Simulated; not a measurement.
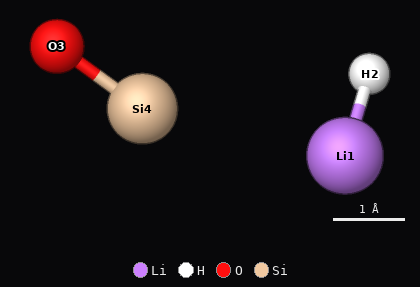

The structure (ball-and-stick view, seen at a tilt; atoms are numbered from 1 in the order of the input). Sticks mark near contacts. Bond lengths as drawn: H–Li 1.42 Å and O–Si 1.50 Å.

# Single-point calculation of LiSiHO

LiSiHO, SMILES [LiH].O=[Si], computed with B2PLYP/aug-pcseg-1, RKS.

Input file
```yaml
crystal:
  periodic: [false, false, false]
  atoms:
    - {symbol: Li, position_ang: [-0.846610, -1.450990, 0.097750]}
    - {symbol: H, position_ang: [-0.690720, -1.230600, 1.496570]}
    - {symbol: O, position_ang: [1.269890, 2.323340, -0.952760]}
    - {symbol: Si, position_ang: [0.617850, 0.969500, -1.004970]}
basis:
  gaussian: {orbitals: aug-pcseg-1.json}
hamiltonian: {xc: {name: B2PLYP}}
correlation: {frozen_orbitals: {H: 0, Li: 0, O: 1, Si: 5}}
```

Machine: 1 thread of Intel Xeon @ 2.70GHz, 189 GiB of memory available, shared host.

Run as:
```bash
dft run in.yaml --threads 1 --pin off --max-ram 2610MiB --events-out events.jsonl --progress --plain --runs-dir runs
```

Output
```
Functional definition: B2PLYP
  name "B2PLYP"
  parameter a = 0.53
  parameter c = 0.27
  exchange = (1 - a)*b88_x + a*exact_x
  correlation = (1 - c)*lyp_c + c*(mp2_os + mp2_ss)
740 factors; integrals over basis functions are off by at most 6.6e-4 eV
mean field evaluation 1: about -10127.5539 eV, gradient 6.0e1 eV
mean field evaluation 2: about -10127.5605 eV, gradient 6.0e1 eV
mean field evaluation 4: about -10135.0000 eV, gradient 6.4e0 eV
mean field evaluation 8: about -10135.1517 eV, gradient 6.8e-2 eV
mean field evaluation 16: about -10135.1517 eV, gradient 4.2e-5 eV
mean field -10135.15170583 eV, -372.4599553365 hartree, gradient 3.1e-6 eV, S^2 0.000000; 0 other end points of the search recorded, 0 dependent functions left out
6 core orbitals not correlated: weight in the atoms' cores, before any rotation towards them, 1.000 or more for the frozen orbitals, at most 0.000 for the correlated occupied ones
reference -10135.15189305 eV, -372.4599622167 hartree; 7, 7 occupied and 59, 59 virtual orbitals, 740 factors
second order -10.67093093 eV of doubles, -0.00000000 eV of singles
Total energy: -10138.03304440 eV, -372.5658425760 hartree
```

Key numbers

```tsv
quantity	value
outcome	converged
total energy	−372.565843 hartree
SCF energy	−372.459962 hartree
basis functions	72
SCF solution under orbital rotations	stable
wall time	3.6 s
peak memory	0.15 GiB
```
